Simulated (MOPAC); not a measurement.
# PM6-ORG run of C4H3FSe (SMILES Fc1ccc[se]1)

What is the adiabatic ionisation energy of C4H3FSe at PM6-ORG? 

The results are computed with MOPAC 23.2.5.

4 further runs of the same task are left out: 4 set aside as unsound or not needed.

## (1) The molecule

C4H3FSe: 9 atoms, total charge 0, spin state singlet. SMILES: `Fc1ccc[se]1`. All atoms were displaced at random from a relaxed shape. The run starts from this shape.

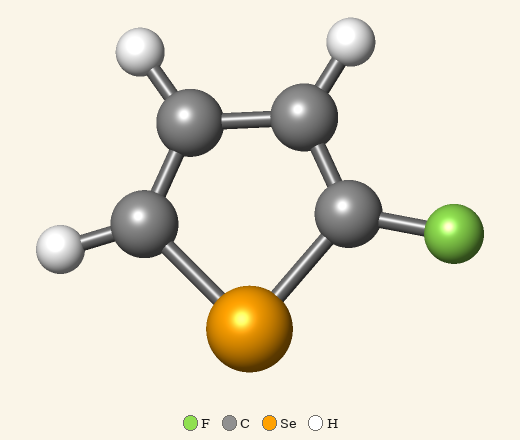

The structure, seen from a chosen angle (fluorine green, carbon grey, selenium orange, hydrogen white).

## (2) A structure relaxation at PM6-ORG

Contents of job.mop:

```
PM6-ORG GNORM=0.02 PRECISE SINGLET CYCLES=300 DISP EF GRADIENTS AUX(PRECISION=6) THREADS=1
C4H3FSe

F      2.188029 1     0.645187 1    -1.410061 1
C      1.058444 1     0.426805 1    -0.716214 1
C      0.694868 1    -0.710207 1    -0.123601 1
C     -0.565812 1    -0.628188 1     0.519300 1
C     -1.202999 1     0.580154 1     0.433143 1
Se    -0.186857 1     1.805849 1    -0.550540 1
H      1.302980 1    -1.613221 1    -0.147182 1
H     -1.013819 1    -1.453487 1     1.088765 1
H     -2.152846 1     0.897411 1     0.855923 1
```

Run with:

```bash
$ mopac job.mop
```

job.out:

```text
MOPAC v23.2.5
PM6-ORG CALCULATION RESULTS
[...]
 *  GNORM      - EXIT WHEN GRADIENT NORM DROPS BELOW 0.020
[...]
           Empirical Formula: C4 H3 F Se  =     9 atoms
      MOLECULAR POINT GROUP   :   Cs
[...]
 CYCLE:     1 TIME:   0.008 TIME LEFT:  2.00D  GRAD.:    92.494 HEAT: -24.77451
[...]
 CYCLE:    28 TIME:   0.000 TIME LEFT:  2.00D  GRAD.:     0.018 HEAT: -28.02323
[...]
     SCF FIELD WAS ACHIEVED
[...]
                              SUM =        -28.02323 KCAL/MOL = FINAL HEAT OF FORMATION
          TOTAL ENERGY            =      -1149.25336 EV
          ELECTRONIC ENERGY       =      -3531.19411 EV
          CORE-CORE REPULSION     =       2381.94075 EV
          COSMO AREA              =        124.83 SQUARE ANGSTROMS
          COSMO VOLUME            =        115.35 CUBIC ANGSTROMS
          GRADIENT NORM           =          0.01755          =       0.00585 PER ATOM
          IONIZATION POTENTIAL    =          8.563642 EV
          HOMO LUMO ENERGIES (EV) =         -8.564 -0.011
          NO. OF FILLED LEVELS    =         16
          MOLECULAR WEIGHT        =        149.0261         POINT GROUP:  Cs
[...]
                             CARTESIAN COORDINATES
   1    F        2.216051595     0.575367126    -1.402441109
   2    C        1.070593327     0.456190404    -0.742663229
   3    C        0.705540837    -0.699672822    -0.131959086
   4    C       -0.573468312    -0.614903974     0.526801084
   5    C       -1.203874305     0.582908310     0.437370482
   6   Se       -0.206820898     1.836102939    -0.548661805
   7    H        1.295284359    -1.610116954    -0.123505831
   8    H       -0.978105330    -1.474435316     1.052776008
   9    H       -2.175157557     0.757434850     0.898198997
           Empirical Formula: C4 H3 F Se  =     9 atoms
      MOLECULAR POINT GROUP   :   Cs
[...]
              NET ATOMIC CHARGES AND DIPOLE CONTRIBUTIONS
  ATOM NO.   TYPE          CHARGE      No. of ELECS.   s-Pop       p-Pop
    1          F          -0.193589        7.1936     1.97648     5.21711
    2          C           0.068265        3.9317     1.06177     2.86996
    3          C          -0.150603        4.1506     1.03751     3.11309
    4          C          -0.026778        4.0268     1.02655     3.00023
    5          C          -0.245474        4.2455     1.03490     3.21058
    6         Se           0.268098        5.7319     1.92152     3.81038
    7          H           0.096977        0.9030     0.90302
    8          H           0.077547        0.9225     0.92245
    9          H           0.105557        0.8944     0.89444
 DIPOLE           X         Y         Z       TOTAL
 POINT-CHG.    -1.857     0.962     0.656     2.192
 HYBRID         0.566    -1.474     0.223     1.594
 SUM           -1.291    -0.512     0.879     1.643
[...]
 * JOB ENDED NORMALLY *
[...]
```

Wall time 0.16 s (1 thread of Arm Neoverse N1, shared host).

The path in brief:

| step | energy from the first frame kept (eV) | largest force (eV/Å) |
| --- | --- | --- |
| 0 | 0.0000 | 2.6047 |
| 2 | -0.0677 | 1.4929 |
| 4 | -0.1003 | 1.7562 |
| 6 | -0.1359 | 0.2990 |
| 8 | -0.1389 | 0.1706 |
| 10 | -0.1398 | 0.1200 |
| 12 | -0.1404 | 0.0350 |
| 14 | -0.1407 | 0.0233 |
| 16 | -0.1409 | 0.0109 |
| 18 | -0.1409 | 0.0052 |
| 20 | -0.1409 | 0.0028 |
| 22 | -0.1409 | 0.0018 |
| 24 | -0.1409 | 0.0010 |
| 26 | -0.1409 | 0.0008 |
| 27 | -0.1409 | 0.0003 |

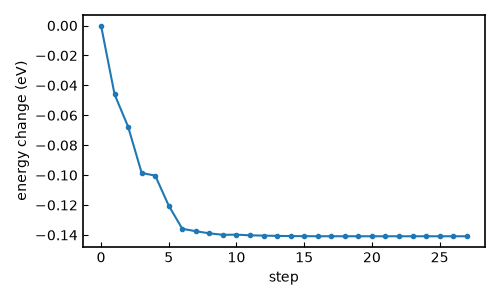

Energy along the run.

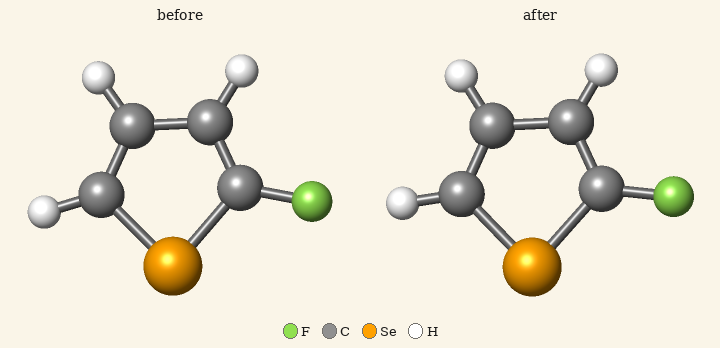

Before and after, at one scale.

After the run. Bond lengths: F1–C2 1.327 Å, C2–C3 1.357 Å, C3–C4 1.441 Å, C4–C5 1.357 Å, C2–Se6 1.890 Å, C5–Se6 1.881 Å, C3–H7 1.085 Å, C4–H8 1.086 Å, C5–H9 1.089 Å. Some angles: F1–C2–C3 122.2°, F1–C2–Se6 124.7°, C3–C2–Se6 113.2°, C2–C3–C4 113.2°, C3–C4–C5 115.7°, C4–C5–Se6 112.1°, C2–Se6–C5 85.7°, C2–C3–H7 124.9°, C4–C3–H7 121.9°, C3–C4–H8 120.4°.

## (3) The doublet cation: a geometry optimisation at PM6-ORG

Contents of run.mop:

```
PM6-ORG DISP CHARGE=1 CYCLES=300 DOUBLET GNORM=0.05 UHF THREADS=1 AUX(PRECISION=6)
PM6-ORG optimise

F 2.216052 1 0.575367 1 -1.402441 1
C 1.070593 1 0.456190 1 -0.742663 1
C 0.705541 1 -0.699673 1 -0.131959 1
C -0.573468 1 -0.614904 1 0.526801 1
C -1.203874 1 0.582908 1 0.437370 1
Se -0.206821 1 1.836103 1 -0.548662 1
H 1.295284 1 -1.610117 1 -0.123506 1
H -0.978105 1 -1.474435 1 1.052776 1
H -2.175158 1 0.757435 1 0.898199 1
```

Run with:

```bash
$ mopac run.mop
```

run.out, cut to the lines that bear on the results:

```text
MOPAC v23.2.5
PM6-ORG CALCULATION RESULTS
[...]
 *  GNORM      - EXIT WHEN GRADIENT NORM DROPS BELOW 0.050
[...]
           Empirical Formula: C4 H3 F Se  =     9 atoms
      MOLECULAR POINT GROUP   :   Cs
[...]
 CYCLE:     1 TIME:   0.016 TIME LEFT:  2.00D  GRAD.:    50.218 HEAT:  163.6469
[...]
 CYCLE:    57 TIME:   0.000 TIME LEFT:  2.00D  GRAD.:     0.046 HEAT:  162.3235
[...]
     SCF FIELD WAS ACHIEVED
[...]
                              SUM =        162.32345 KCAL/MOL = FINAL HEAT OF FORMATION
          TOTAL ENERGY            =      -1141.00453 EV
          ELECTRONIC ENERGY       =      -3515.55232 EV
          CORE-CORE REPULSION     =       2374.54779 EV
          COSMO AREA              =        124.61 SQUARE ANGSTROMS
          COSMO VOLUME            =        115.15 CUBIC ANGSTROMS
          GRADIENT NORM           =          0.04634          =       0.01545 PER ATOM
          IONIZATION POTENTIAL    =         14.488344 EV
          ALPHA SOMO LUMO (EV)    =        -14.488 -5.557
          BETA  SOMO LUMO (EV)    =        -15.233 -7.960
          NO. OF ALPHA ELECTRONS  =         16
          NO. OF BETA  ELECTRONS  =         15
          MOLECULAR WEIGHT        =        149.0261         POINT GROUP:  Cs
[...]
                             CARTESIAN COORDINATES
[...]
              NET ATOMIC CHARGES AND DIPOLE CONTRIBUTIONS
  ATOM NO.   TYPE          CHARGE      No. of ELECS.   s-Pop       p-Pop
    1          F          -0.106418        7.1064     1.97655     5.12987
    2          C           0.059292        3.9407     1.06878     2.87192
    3          C          -0.109426        4.1094     1.05399     3.05544
    4          C           0.098210        3.9018     1.05688     2.84491
    5          C          -0.317165        4.3172     1.04375     3.27342
    6         Se           0.963388        5.0366     1.90331     3.13330
    7          H           0.140220        0.8598     0.85978
    8          H           0.114676        0.8853     0.88532
    9          H           0.157223        0.8428     0.84278
 DIPOLE           X         Y         Z       TOTAL
 POINT-CHG.    -2.773     1.268     1.039     3.221
 HYBRID         0.407    -1.408     0.285     1.493
 SUM           -2.366    -0.140     1.324     2.715
[...]
                    (S**2)  =    1.021284
[...]
 * JOB ENDED NORMALLY *
[...]
```

Run time: 0.36 s. Hardware: 1 thread of Arm Neoverse N1, shared host.

Steps, from the record of the run:

| step | energy from the first frame kept (eV) | largest force (eV/Å) |
| --- | --- | --- |
| 0 | 0.0000 | 1.3417 |
| 3 | -0.0373 | 0.6729 |
| 6 | -0.0437 | 0.0844 |
| 9 | -0.0448 | 0.0535 |
| 12 | -0.0451 | 0.0230 |
| 15 | -0.0459 | 0.0816 |
| 18 | -0.0470 | 0.0563 |
| 21 | -0.0497 | 0.0820 |
| 24 | -0.0512 | 0.0494 |
| 27 | -0.0536 | 0.1089 |
| 30 | -0.0556 | 0.0980 |
| 33 | -0.0560 | 0.0273 |
| 36 | -0.0573 | 0.0479 |
| 39 | -0.0574 | 0.0051 |
| 42 | -0.0574 | 0.0057 |
| 45 | -0.0574 | 0.0059 |
| 48 | -0.0574 | 0.0069 |
| 51 | -0.0574 | 0.0014 |
| 54 | -0.0574 | 0.0206 |
| 56 | -0.0574 | 0.0012 |

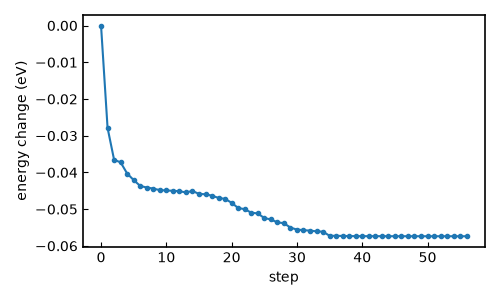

Energy along the run.

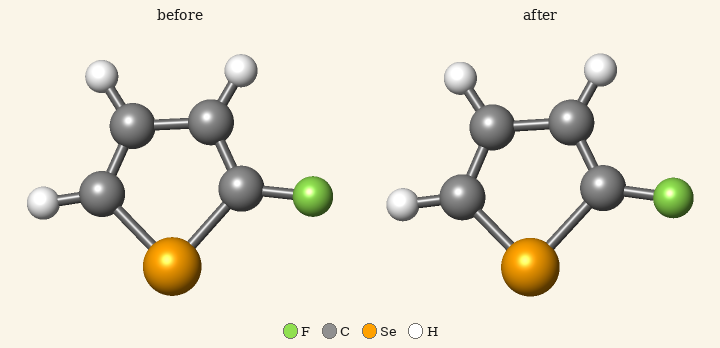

Before and after, at one scale.

After the run. Bond lengths: F1–C2 1.311 Å, C2–C3 1.353 Å, C3–C4 1.452 Å, C4–C5 1.385 Å, C2–Se6 1.950 Å, C5–Se6 1.817 Å, C3–H7 1.093 Å, C4–H8 1.092 Å, C5–H9 1.100 Å. Some angles: F1–C2–C3 125.1°, F1–C2–Se6 123.9°, C3–C2–Se6 111.0°, C2–C3–C4 113.7°, C3–C4–C5 115.6°, C4–C5–Se6 112.9°, C2–Se6–C5 86.9°, C2–C3–H7 124.8°, C4–C3–H7 121.5°, C3–C4–H8 120.8°.

## (4) Results

Level: PM6-ORG.

| quantity | value |
| --- | --- |
| run 1, PM6-ORG: total energy at the end | -42.23428 Eh |
| run 1, PM6-ORG: dipole moment | 1.64 D |
| run 1, PM6-ORG: HOMO energy | -8.56 eV |
| run 1, PM6-ORG: LUMO energy | -0.01 eV |
| run 1, PM6-ORG: HOMO–LUMO gap | 8.55 eV |
| run 1, PM6-ORG: dispersion energy | -66.88 kJ/mol |
| run 1, PM6-ORG: heat of formation | -28.0 kcal/mol |
| doublet cation: total energy at the end | -41.93114 Eh |
| doublet cation: HOMO energy (over α and β) | -14.49 eV |
| doublet cation: LUMO energy (over α and β) | -7.96 eV |
| doublet cation: dispersion energy | -66.36 kJ/mol |
| doublet cation: heat of formation | 162.3 kcal/mol |
| doublet cation: ⟨S²⟩ | 1.021 |
| adiabatic ionisation energy (to the doublet cation, no zero-point term) | 8.254 eV |

What this shows: The adiabatic ionisation energy (to the doublet cation, no zero-point term) is 8.25 eV (796 kJ/mol). The optimisation (run 1, PM6-ORG) took 27 steps and changed the energy by -0.141 eV. ⟨S²⟩ (doublet cation) is 1.02 where a pure doublet has 0.75: the reference is spin-contaminated. The optimisation (doublet cation) took 56 steps and changed the energy by -0.057 eV.
